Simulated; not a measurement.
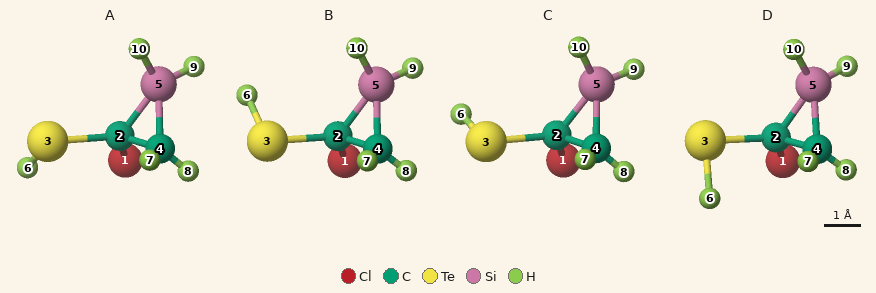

4 geometries from a converged minimum-energy path of C2H5ClSiTe, shuffled. Style: ball-and-stick. Shown face on.

Level of theory: RKS PBE0-D4/def2-SVP. Run with 5 movable images; climbing image; force threshold 0.05 eV/Å; iteration limit 60; starting path by image-dependent pair potential.

**Which frame is the top of the path?**

A. In order along the path, whose images run from 0 to 6: B (image 0, 0.000 eV), C (image 1, +0.031 eV), A (image 3, +0.172 eV), D (image 6, −0.012 eV). The motion is a rotation about the C2–Te3 bond by about 155°. No bond forms or breaks between the ends. Among the angles between lasting bonds that change up to the highest image: Cl1–C2–Te3 115.4° → 113.1°.

Of two timed runs behind this, the shorter took 1.9 min of wall time and the longer 2.2 min, on 2 threads of Intel Xeon Platinum 8488C (Sapphire Rapids). The hosts were shared with other jobs. The program was a development build.
